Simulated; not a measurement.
# KRh2: one candidate structure, part 2 of 4

Where does KRh2 go from the start given, MoSi2 (C11b) type (I4/mmm, No. 139)?

DFT PBE, scalar-relativistic, plane waves, PAW.

### 3 A loose first relaxation

input.yaml reads:

```yaml
crystal:
  lattice:
    - [-1.8296256003, 1.8296256003, 4.4883003008]
    - [1.8296256003, -1.8296256003, 4.4883003008]
    - [1.8296256003, 1.8296256003, -4.4883003008]
  atoms:
    - { symbol: K, position: [0.0, 0.0, 0.0] }
    - { symbol: Rh, position: [0.665, 0.665, 0.0] }
    - { symbol: Rh, position: [0.335, 0.335, 0.0] }
basis:
  ecutwfc: 420
kpoints:
  mp_grid: { grid: [6, 6, 6] }
hamiltonian:
  xc: pbe
scf:
  occupations: { method: gaussian, width: 0.1 }
  lower_state_search: "off"
output:
  forces: true
  stress: true
  eigenvalues: true
relax:
  adjacent_minimum: "off"
  f_tol: 0.04
  max_steps: 70
  cell: { stress_tol: 0.4 }
```

Started as:

```console
> dft run input.yaml --threads 1 --pin off --max-ram 2560MiB --backend cpu --events-out ev --progress --plain --runs-dir out
```

The log of the run:

```text
Warning: RAYON_NUM_THREADS=1 ignored (pool sized by the plan → 1); use --threads N
basis.fft_grid_basis auto: the FFT boxes are laid along the combinations [[1, 0, 1], [0, 1, 1], [0, 0, 1]] of the cell's own vectors, 3.659, 3.659 and 5.181 Å long. The dense box has 25×25×36 points. Along the cell's own vectors, as sized, it would have 36×36×36, 2.07 times as many. Of the 16 symmetry operations that the crystal satisfies within crystal.symmetry.tolerance (time reversal apart; of a slab, those that keep its plane) the dense box along the cell's own vectors carries 16, and the one as laid loses 12 of those. basis.fft_grid_basis: typed keeps the cell's own vectors: state it where this run's energies or levels are differenced outside the engine with another run's, or held beside a run that keeps those vectors.
Engine: dft, aarch64-unknown-linux-gnu
Pseudopotentials: kind: paw
Pseudopotential: K, paw, valence charge 9, recommended cutoff 420 eV (normal), K.paw
Pseudopotential: Rh, paw, valence charge 17, recommended cutoff 420 eV (normal), Rh.paw
Functional definition: PBE
  parameter kappa = 0.804
  parameter beta = 0.06672455060314922
  exchange = pbe_x(kappa = kappa, mu = beta*pi^2/3)
  correlation = pbe_c(beta = beta)
Crystal: 3 atoms, lattice volume = 60.099 Å³
Basis set: ecut = 420 eV, 1203 PW (Γ), FFT grids on a1+a3, a2+a3, a3, exchange–correlation on 50×50×72 points (8 copies of the dense FFT grid, shifted against one another)
Bands: 26, of which v1, the nominal top of the filled ones, is band 22 counted from 1 (21 counted from 0)
Symmetry: 16 space group operations
Space group: I4/mmm (ITA 139), of the structure as read, at distance tolerance 3.9e-5 Å
k-points: 30 of 216
Non-local potential: K, projectors of the file, l = 0: 3, l = 1: 2, l = 2: 2
Non-local potential: Rh, projectors of the file, l = 0: 3, l = 1: 2, l = 2: 2, l = 3: 1
PAW form: soft (Blöchl's): semilocal exchange-correlation on the pseudo side does not see the compensation charge
PAW one-centre angular grid: K, 110 points (default); XC on 64 Gauss nodes
PAW one-centre angular grid: Rh, 590 points (default); XC on 64 Gauss nodes
Initial density: superposition of atomic densities (neutral atoms: chi_scale 0, normalization atom), corrected by the library's trained network
Initial wavefunctions: pseudopotential atomic-orbital guess
Functional: x = pbe(κ = 0.804, μ = 0.2195149727645171), c = pbe(β = 0.06672455060314922)
SCF iter   1: F=—  HF=-14339.848515 eV  |F-HF|=—  |Δ(HF+E_count)|=         —  Δρ=1.49e-2  dr2=2.84e-2  ethr=1.77e-3  ⟨swp⟩=5.8  Hψ=3279  notcnv=0
preconditioner: auto → Kerker (q_TF=auto, 2.580 Å⁻¹)  [metal: Δε(μ)=0.004 eV  Ē_g=7.035 eV  σ=0.100 eV  W_gap=0.02  n_scr=14 (ndim 8)  ℏωp=23.9 eV  f_vac=0.000  D(μ)=6.81/eV (n_scr^D=102)]
SCF iter   2: F=—  HF=-14339.846226 eV  |F-HF|=—  |Δ(HF+E_count)|=   2.29e-3  Δρ=7.31e-3  dr2=7.04e-3  ethr=6.60e-5  ⟨swp⟩=1.0  Hψ=1020  notcnv=0
SCF iter   3: F=—  HF=-14339.845489 eV  |F-HF|=—  |Δ(HF+E_count)|=   7.36e-4  Δρ=5.79e-4  dr2=9.56e-5  ethr=1.64e-5  ⟨swp⟩=2.5  Hψ=1326  notcnv=0
SCF iter   4: F=—  HF=-14339.845534 eV  |F-HF|=—  |Δ(HF+E_count)|=   4.46e-5  Δρ=1.71e-4  dr2=1.84e-5  ethr=2.22e-7  ⟨swp⟩=2.4  Hψ=1243  notcnv=0
SCF iter   5: F=—  HF=-14339.845535 eV  |F-HF|=—  |Δ(HF+E_count)|=   8.47e-7  Δρ=5.55e-5  dr2=1.95e-6  ethr=4.28e-8  ⟨swp⟩=2.3  Hψ=1062  notcnv=0
SCF iter   6: F=—  HF=-14339.845535 eV  |F-HF|=—  |Δ(HF+E_count)|=   4.72e-7  Δρ=1.52e-5  dr2=2.43e-7  ethr=4.53e-9  ⟨swp⟩=2.5  Hψ=1129  notcnv=0
SCF iter   7: F=-14339.845535 eV  HF=-14339.845535 eV  |F-HF|=1.03e-8  |Δ(HF+E_count)|=   1.10e-8  Δρ=5.58e-6  dr2=2.44e-8  ethr=2.33e-10  ⟨swp⟩=4.0  Hψ=2519  notcnv=0
SCF 1 converged in 7 iterations: F = -14339.845535 eV  dr2 = 2.44e-8
relax step   1: F+E_penalty+E_count = -14339.84553512 eV  Δ(F+E_penalty+E_count) = +0.000e0 eV  max|allowed force component| = 1.255e0 eV/Å  Δτ_max = 0.0000 Å  P = -3.691 GPa  Ω = 60.099 Å³  (7 SCF iters, dr2 threshold 1.00e-7 eV, accepted)
Crystal: 3 atoms, lattice volume = 56.424 Å³
Basis set: ecut = 420 eV, 1079 PW (Γ), FFT grids on a1+a3, a2+a3, a3, exchange–correlation on 50×50×72 points (8 copies of the dense FFT grid, shifted against one another)
Initial density: handed on by an earlier stage of this run
Initial wavefunctions: those handed on with the density
iter 1 solved again at ethr=4.49e-4 eV; its pass at ethr=3.10e-3 eV (dr2=1.93e-1 eV) is discarded
SCF iter   1: F=—  HF=-14340.360853 eV  |F-HF|=—  |Δ(HF+E_count)|=         —  Δρ=2.55e-2  dr2=1.94e-1  ethr=4.49e-4  ⟨swp⟩=1.0  Hψ=4028  notcnv=0
preconditioner: auto → Kerker (q_TF=auto, 2.608 Å⁻¹)  [metal: Δε(μ)=0.010 eV  Ē_g=7.384 eV  σ=0.100 eV  W_gap=0.06  n_scr=14 (ndim 8)  ℏωp=24.7 eV  f_vac=0.000  D(μ)=7.75/eV (n_scr^D=114)]
SCF iter   2: F=—  HF=-14340.334901 eV  |F-HF|=—  |Δ(HF+E_count)|=   2.60e-2  Δρ=1.09e-2  dr2=3.41e-2  ethr=4.49e-4  ⟨swp⟩=1.9  Hψ=817  notcnv=0
SCF iter   3: F=—  HF=-14340.331189 eV  |F-HF|=—  |Δ(HF+E_count)|=   3.71e-3  Δρ=3.16e-3  dr2=2.50e-3  ethr=7.94e-5  ⟨swp⟩=2.3  Hψ=1085  notcnv=0
SCF iter   4: F=—  HF=-14340.331441 eV  |F-HF|=—  |Δ(HF+E_count)|=   2.52e-4  Δρ=6.37e-4  dr2=3.71e-4  ethr=5.82e-6  ⟨swp⟩=1.2  Hψ=825  notcnv=0
SCF iter   5: F=—  HF=-14340.331430 eV  |F-HF|=—  |Δ(HF+E_count)|=   1.10e-5  Δρ=2.58e-4  dr2=5.79e-5  ethr=8.62e-7  ⟨swp⟩=2.3  Hψ=1136  notcnv=0
SCF iter   6: F=—  HF=-14340.331430 eV  |F-HF|=—  |Δ(HF+E_count)|=   3.53e-7  Δρ=6.33e-5  dr2=4.17e-6  ethr=1.35e-7  ⟨swp⟩=2.2  Hψ=983  notcnv=0
SCF iter   7: F=—  HF=-14340.331430 eV  |F-HF|=—  |Δ(HF+E_count)|=   2.37e-7  Δρ=3.75e-5  dr2=6.71e-7  ethr=9.69e-9  ⟨swp⟩=2.7  Hψ=1397  notcnv=0
SCF iter   8: F=-14340.331430 eV  HF=-14340.331430 eV  |F-HF|=4.33e-8  |Δ(HF+E_count)|=   2.14e-8  Δρ=2.16e-5  dr2=1.22e-7  ethr=6.98e-10  ⟨swp⟩=4.3  Hψ=2619  notcnv=0
SCF 2 converged in 8 iterations: F = -14340.331430 eV  dr2 = 1.22e-7
relax step   2: F+E_penalty+E_count = -14340.33143027 eV  Δ(F+E_penalty+E_count) = -4.859e-1 eV  max|allowed force component| = 8.752e-1 eV/Å  Δτ_max = 0.1951 Å  P = +1.965 GPa  Ω = 56.424 Å³  energy of the carried Pulay correction = +8.808e-4 eV  (8 SCF iters, dr2 threshold 3.00e-7 eV, accepted)
Crystal: 3 atoms, lattice volume = 56.396 Å³
Basis set: ecut = 420 eV, 1087 PW (Γ), FFT grids on a1+a3, a2+a3, a3, exchange–correlation on 50×50×72 points (8 copies of the dense FFT grid, shifted against one another)
iter 1 solved again at ethr=1.55e-3 eV; its pass at ethr=3.10e-3 eV (dr2=6.66e-1 eV) is discarded
SCF iter   1: F=—  HF=-14340.909154 eV  |F-HF|=—  |Δ(HF+E_count)|=         —  Δρ=4.92e-2  dr2=6.68e-1  ethr=1.55e-3  ⟨swp⟩=1.0  Hψ=4253  notcnv=0
preconditioner: auto → Kerker (q_TF=auto, 2.608 Å⁻¹)  [metal: Δε(μ)=0.007 eV  Ē_g=7.670 eV  σ=0.100 eV  W_gap=0.04  n_scr=14 (ndim 8)  ℏωp=24.7 eV  f_vac=0.000  D(μ)=4.33/eV (n_scr^D=36)]
SCF iter   2: F=—  HF=-14340.775826 eV  |F-HF|=—  |Δ(HF+E_count)|=   1.33e-1  Δρ=1.74e-2  dr2=1.17e-1  ethr=1.55e-3  ⟨swp⟩=2.0  Hψ=893  notcnv=0
SCF iter   3: F=—  HF=-14340.754419 eV  |F-HF|=—  |Δ(HF+E_count)|=   2.14e-2  Δρ=6.17e-3  dr2=4.97e-3  ethr=2.72e-4  ⟨swp⟩=2.0  Hψ=1227  notcnv=0
SCF iter   4: F=—  HF=-14340.756134 eV  |F-HF|=—  |Δ(HF+E_count)|=   1.72e-3  Δρ=2.05e-3  dr2=1.21e-3  ethr=1.16e-5  ⟨swp⟩=2.1  Hψ=1546  notcnv=0
SCF iter   5: F=—  HF=-14340.756041 eV  |F-HF|=—  |Δ(HF+E_count)|=   9.27e-5  Δρ=5.76e-4  dr2=9.91e-5  ethr=2.82e-6  ⟨swp⟩=2.1  Hψ=1291  notcnv=0
SCF iter   6: F=—  HF=-14340.756051 eV  |F-HF|=—  |Δ(HF+E_count)|=   1.01e-5  Δρ=1.85e-4  dr2=2.46e-5  ethr=2.30e-7  ⟨swp⟩=2.0  Hψ=976  notcnv=0
SCF iter   7: F=—  HF=-14340.756056 eV  |F-HF|=—  |Δ(HF+E_count)|=   4.59e-6  Δρ=1.11e-4  dr2=4.13e-6  ethr=5.72e-8  ⟨swp⟩=2.9  Hψ=1320  notcnv=0
SCF iter   8: F=—  HF=-14340.756056 eV  |F-HF|=—  |Δ(HF+E_count)|=   3.00e-7  Δρ=4.91e-5  dr2=1.09e-6  ethr=9.60e-9  ⟨swp⟩=3.0  Hψ=1411  notcnv=0
SCF iter   9: F=-14340.756056 eV  HF=-14340.756056 eV  |F-HF|=3.63e-8  |Δ(HF+E_count)|=   1.89e-7  Δρ=1.08e-5  dr2=6.10e-8  ethr=6.98e-10  ⟨swp⟩=4.2  Hψ=2578  notcnv=0
SCF 3 converged in 9 iterations: F = -14340.756056 eV  dr2 = 6.10e-8
relax step   3: F+E_penalty+E_count = -14340.75605585 eV  Δ(F+E_penalty+E_count) = -4.246e-1 eV  max|allowed force component| = 2.292e-1 eV/Å  Δτ_max = 0.1951 Å  P = +8.061 GPa  Ω = 56.396 Å³  energy of the carried Pulay correction = +8.877e-4 eV  (9 SCF iters, dr2 threshold 3.00e-7 eV, accepted)
[... from here on, the SCF cycles and remarks between the steps are left out ...]
relax step   4: F+E_penalty+E_count = -14341.12383082 eV  Δ(F+E_penalty+E_count) = -3.678e-1 eV  max|allowed force component| = 1.578e-1 eV/Å  Δτ_max = 0.0321 Å  P = +5.864 GPa  Ω = 58.601 Å³  energy of the carried Pulay correction = +3.525e-4 eV  (7 SCF iters, dr2 threshold 3.00e-7 eV, accepted)
relax step   5: F+E_penalty+E_count = -14341.43780227 eV  Δ(F+E_penalty+E_count) = -3.140e-1 eV  max|allowed force component| = 1.958e-2 eV/Å  Δτ_max = 0.0093 Å  P = +4.209 GPa  Ω = 60.168 Å³  energy of the carried Pulay correction = -1.606e-5 eV  (7 SCF iters, dr2 threshold 3.00e-7 eV, accepted)
relax step   6: F+E_penalty+E_count = -14341.66342374 eV  Δ(F+E_penalty+E_count) = -2.256e-1 eV  max|allowed force component| = 7.566e-2 eV/Å  Δτ_max = 0.0156 Å  P = +3.042 GPa  Ω = 61.615 Å³  energy of the carried Pulay correction = -3.478e-4 eV  (7 SCF iters, dr2 threshold 3.00e-7 eV, accepted)
relax step   7: F+E_penalty+E_count = -14341.79016417 eV  Δ(F+E_penalty+E_count) = -1.267e-1 eV  max|allowed force component| = 1.900e-1 eV/Å  Δτ_max = 0.0055 Å  P = +0.607 GPa  Ω = 63.207 Å³  energy of the carried Pulay correction = -7.040e-4 eV  (6 SCF iters, dr2 threshold 3.00e-7 eV, accepted)
relax step   8: F+E_penalty+E_count = -14341.57935097 eV  Δ(F+E_penalty+E_count) = +2.108e-1 eV  max|allowed force component| = 1.240e0 eV/Å  Δτ_max = 0.1030 Å  P = +5.149 GPa  Ω = 63.446 Å³  energy of the carried Pulay correction = -7.567e-4 eV  (7 SCF iters, dr2 threshold 3.00e-7 eV, rejected (line search))
relax step   9: F+E_penalty+E_count = -14341.81147375 eV  Δ(F+E_penalty+E_count) = -2.131e-2 eV  max|allowed force component| = 1.260e-2 eV/Å  Δτ_max = 0.0135 Å  P = -0.105 GPa  Ω = 63.993 Å³  energy of the carried Pulay correction = -8.765e-4 eV  (9 SCF iters, accepted)
relax step  10: F+E_penalty+E_count = -14341.91302186 eV  Δ(F+E_penalty+E_count) = -1.015e-1 eV  max|allowed force component| = 3.274e-3 eV/Å  Δτ_max = 0.0000 Å  P = +2.180 GPa  Ω = 63.993 Å³  stress off target by 6.50e0 GPa  SCF on the basis re-selected at this cell (its energy is not comparable with the rows above)  (7 SCF iters)
relax step  11: F+E_penalty+E_count = -14341.95833262 eV  Δ(F+E_penalty+E_count) = -4.531e-2 eV  max|allowed force component| = 1.347e-2 eV/Å  Δτ_max = 0.0007 Å  P = +1.609 GPa  Ω = 64.875 Å³  energy of the carried Pulay correction = -1.749e-4 eV  (5 SCF iters, dr2 threshold 3.00e-7 eV, accepted)
relax step  12: F+E_penalty+E_count = -14342.00303361 eV  Δ(F+E_penalty+E_count) = -4.470e-2 eV  max|allowed force component| = 3.823e-2 eV/Å  Δτ_max = 0.0008 Å  P = +0.657 GPa  Ω = 66.310 Å³  energy of the carried Pulay correction = -5.503e-4 eV  (5 SCF iters, dr2 threshold 3.00e-7 eV, accepted)
relax step  13: F+E_penalty+E_count = -14342.02401278 eV  Δ(F+E_penalty+E_count) = -2.098e-2 eV  max|allowed force component| = 1.604e-2 eV/Å  Δτ_max = 0.0036 Å  P = +0.260 GPa  Ω = 67.718 Å³  energy of the carried Pulay correction = -9.504e-4 eV  (6 SCF iters, dr2 threshold 3.00e-7 eV, accepted)
iter 1 solved again at ethr=8.61e-7 eV; its pass at ethr=3.10e-3 eV (dr2=3.70e-4 eV) is discarded
SCF iter   1: F=—  HF=-14342.019421 eV  |F-HF|=—  |Δ(HF+E_count)|=         —  Δρ=9.53e-4  dr2=4.53e-5  ethr=8.61e-7  ⟨swp⟩=3.0  Hψ=5008  notcnv=0
preconditioner: auto → LDOS  [metal: Δε(μ)=0.043 eV  Ē_g=7.481 eV  σ=0.100 eV  W_gap=0.23  n_scr=20 (ndim 8)  ℏωp=22.6 eV  f_vac=0.020  D(μ)=4.94/eV (n_scr^D=50)  β→1.0]
SCF iter   2: F=—  HF=-14342.026341 eV  |F-HF|=—  |Δ(HF+E_count)|=   6.92e-3  Δρ=1.74e-4  dr2=3.87e-5  ethr=1.05e-7  ⟨swp⟩=2.0  Hψ=1154  notcnv=0
SCF iter   3: F=—  HF=-14342.026319 eV  |F-HF|=—  |Δ(HF+E_count)|=   2.27e-5  Δρ=6.16e-5  dr2=2.32e-6  ethr=9.00e-8  ⟨swp⟩=1.9  Hψ=909  notcnv=0
SCF iter   4: F=—  HF=-14342.026331 eV  |F-HF|=—  |Δ(HF+E_count)|=   1.19e-5  Δρ=3.26e-5  dr2=8.59e-7  ethr=5.40e-9  ⟨swp⟩=2.6  Hψ=1274  notcnv=0
SCF iter   5: F=—  HF=-14342.026331 eV  |F-HF|=—  |Δ(HF+E_count)|=   3.21e-8  Δρ=9.45e-6  dr2=5.06e-8  ethr=2.00e-9  ⟨swp⟩=2.0  Hψ=1027  notcnv=0
SCF iter   6: F=-14342.026331 eV  HF=-14342.026331 eV  |F-HF|=1.43e-9  |Δ(HF+E_count)|=   4.79e-8  Δρ=1.77e-6  dr2=1.44e-9  ethr=4.47e-12  ⟨swp⟩=3.0  Hψ=3212  notcnv=0
SCF 14 converged in 6 iterations: F = -14342.026331 eV  dr2 = 1.44e-9
relax step  14: F+E_penalty+E_count = -14342.02633070 eV  Δ(F+E_penalty+E_count) = -2.318e-3 eV  max|allowed force component| = 1.517e-2 eV/Å  Δτ_max = 0.0000 Å  P = +0.299 GPa  Ω = 67.718 Å³  stress off target by 3.74e-1 GPa  SCF on the basis re-selected at this cell (its energy is not comparable with the rows above)  (6 SCF iters)
basis re-selected at this cell: Δ(F+E_penalty+E_count) = -2.318e-3 eV, ΔP = +0.038 GPa vs the last step (what re-selecting the basis moved, of the pressure what is left beyond the Pulay correction that the steps carried, after the strain that the cell walked since its last selection, with what the two solves' SCF thresholds leave and, on support functions, any second-order correction that the steps lacked; it is no measure of the basis error at this ecutwfc). This SCF's stress stands 3.74e-1 GPa from its target on what of the cell is left free (relax.cell.stress_tol is 4.00e-1 GPa) and its largest allowed force component is 1.52e-2 eV/Å (relax.f_tol is 4.00e-2 eV/Å): within both
SCF converged after 6 iterations
Free energy (F): -14342.026331 eV
Harris-Foulkes:  -14342.026331 eV  (|F-HF|=1.43e-9)
Internal energy: -14342.001693 eV  (E = F + TS)
E sigma→0 (E₀):  -14342.014012 eV
Entropy (-TS):   -0.024637 eV (-8.212 meV/atom)
Fermi energy:    11.075243 eV
--- Per-component energies (eV) ---
  E_band       = -577.213398
  E_kinetic    = 1400.243843
  E_local      = -6410.875054  (includes V_loc(G=0)·N_el)
  E_nonlocal   = 728.275252
  E_hartree    = 2499.386729
  E_xc         = -576.490509
  E_vxc        = -718.533072  (∫ρ·V_xc dr)
  E_paw        = -7958.159354  (= ΣΔE_a)
  E_vpaw       = -575.100632  (= ΣTr[D̂ρ^β])
  E_aug_tail   = 0.001793  (compensation charges beyond the density's cutoff)
  E_ewald      = -4024.384394
  E_smearing   = -0.024637  (= −TS)
  E_closure    = 0.000000  (closes the sum)
  Σ components = -14342.026331   (vs F -14342.026331, Δ=0.00e0)
--- Forces (eV/Å), atoms counted from 1 ---
  atom   1  K      0.00000000     0.00000000    -0.00000000
  atom   2  Rh     0.00000000     0.00000000    -0.01517100
  atom   3  Rh    -0.00000000     0.00000000     0.01517100
  max |Σ_I F_I| component: 1.04e-17 eV/Å
--- Stress (GPa, compression-positive) ---
        0.260589      -0.000000      -0.000000
       -0.000000       0.260589       0.000000
       -0.000000      -0.000000       0.374490
  P = ⅓ Tr σ = 0.2986 GPa (2.986 kbar)
--- Band table (eV; the first three rows and the last of 30) ---
  k-point 0: bands = ["-67.0913", "-66.9089", "-35.3234", "-35.3234", "-34.7305", "-34.7305", "-34.6554", "-34.6370", "-19.6623", "-3.1096", "-2.8641", "-2.8641", "5.7281", "6.0233", "7.1638", "8.7782", "8.8425", "9.5064", "9.5064", "9.9299", "9.9299", "11.1694", "12.0530", "12.6642", "13.3326", "15.6963"]
  k-point 1: bands = ["-67.0678", "-66.9310", "-35.3520", "-35.1883", "-34.9540", "-34.7177", "-34.6137", "-34.6075", "-19.6209", "-3.0574", "-3.0543", "-3.0262", "6.5501", "6.6552", "7.1504", "8.0801", "8.7494", "9.0614", "9.8629", "9.9319", "10.6605", "11.2277", "11.7851", "13.1139", "13.9748", "16.2837"]
  k-point 2: bands = ["-67.0205", "-66.9748", "-35.4089", "-35.2836", "-34.8952", "-34.6922", "-34.6240", "-34.5869", "-19.5390", "-3.3629", "-3.3353", "-2.9472", "7.2501", "7.5256", "8.3061", "8.3878", "8.5996", "9.1349", "9.7416", "9.9528", "10.4203", "10.7729", "11.6814", "14.1875", "14.5768", "14.8271"]
  k-point 29: bands = ["-67.0913", "-66.9089", "-35.3234", "-35.3234", "-34.7305", "-34.7305", "-34.6553", "-34.6370", "-19.6618", "-3.1307", "-2.8634", "-2.8634", "6.0186", "6.0187", "7.1642", "8.6637", "9.4718", "9.4718", "9.5656", "9.6901", "9.9322", "9.9322", "11.1957", "12.6621", "15.6921", "15.7029"]
--- Relaxed structure (12 steps of the walk, 11 accepted, 2 SCFs on fresh bases) ---
  F+E_penalty+E_count = -14342.02633070 eV   max|allowed force component| = 1.517e-2 eV/Å   (the final SCF, on the basis selected at the relaxed cell)
  cell:  # Å, volume = 67.7184 Å³
    - [-1.6731729321080893, 1.6731729321080893, 6.047353032355317]
    - [1.6731729321080893, -1.6731729321080893, 6.047353032355317]
    - [1.6731729321080893, 1.6731729321080893, -6.047353032355317]
  atoms:
    - { symbol: K, position: [-6.89256509479524e-18, -6.89256509479524e-18, 1.0553773332829027e-34] }
    - { symbol: Rh, position: [0.7162690713534744, 0.7162690713534744, -7.527904829405006e-35] }
    - { symbol: Rh, position: [0.2837309286465257, 0.2837309286465257, -4.1593353616735814e-35] }
```

Run time: 40 s. Hardware: 1 thread of Arm Neoverse V1, shared host; peak memory 0.35 GiB.

The steps of the relaxation:

| step | energy from step 1 (eV/cell) | largest force component (eV/Å) | pressure (GPa) | volume (Å³) |
| --- | --- | --- | --- | --- |
| 1 | 0.0000 | 1.2551 | -3.69 | 60.10 |
| 2 | -0.4859 | 0.8752 | 1.96 | 56.42 |
| 3 | -0.9105 | 0.2292 | 8.06 | 56.40 |
| 4 | -1.2783 | 0.1578 | 5.86 | 58.60 |
| 5 | -1.5923 | 0.0196 | 4.21 | 60.17 |
| 6 | -1.8179 | 0.0757 | 3.04 | 61.61 |
| 7 | -1.9446 | 0.1900 | 0.61 | 63.21 |
| 8 | -1.7338 | 1.2399 | 5.15 | 63.45 |
| 9 | -1.9659 | 0.0126 | -0.11 | 63.99 |
| 10 | -2.0675 | 0.0033 | 2.18 | 63.99 |
| 11 | -2.1128 | 0.0135 | 1.61 | 64.87 |
| 12 | -2.1575 | 0.0382 | 0.66 | 66.31 |
| 13 | -2.1785 | 0.0160 | 0.26 | 67.72 |
| 14 | -2.1808 | 0.0152 | 0.30 | 67.72 |

Step 1 is the start. Steps 10, 14 each repeat the geometry before them on a plane-wave basis chosen anew, so the energy can jump there without any move. Step 8 was tried and not accepted.

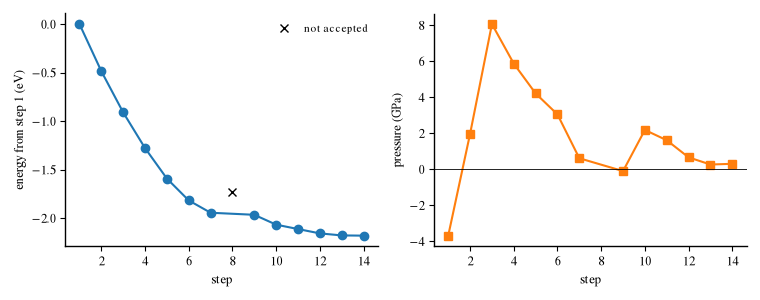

Energy and pressure along the relaxation.

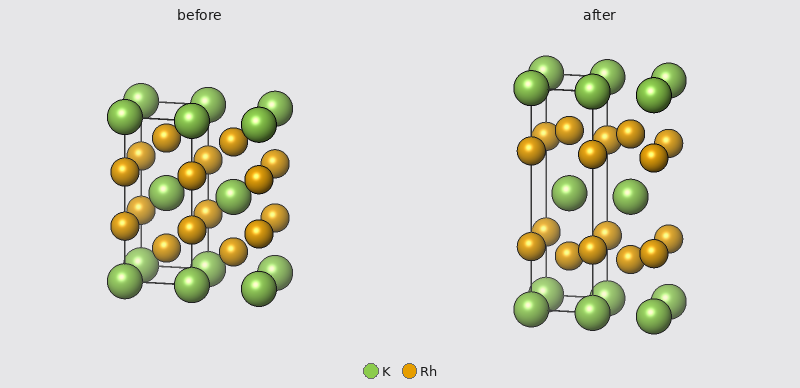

The structure before (left) and after (right) the relaxation, drawn at the same scale.

Lengths and angles in the start's conventional setting:

|  | before | after | change |
| --- | --- | --- | --- |
| a (Å) | 3.659 | 3.346 | -8.6 % |
| b (Å) | 3.659 | 3.346 | -8.6 % |
| c (Å) | 8.977 | 12.095 | +34.7 % |
| volume (Å³/atom) | 20.03 | 22.57 | +12.7 % |
| shortest distance (Å) | 2.962 | 2.503 | -15.5 % |
| space group (0.01 Å) | I4/mmm | I4/mmm | same |

Forces and stress were held to the start's 16 operations: a distortion of lower symmetry was not tested.

(Continued in part 3 of 4.)
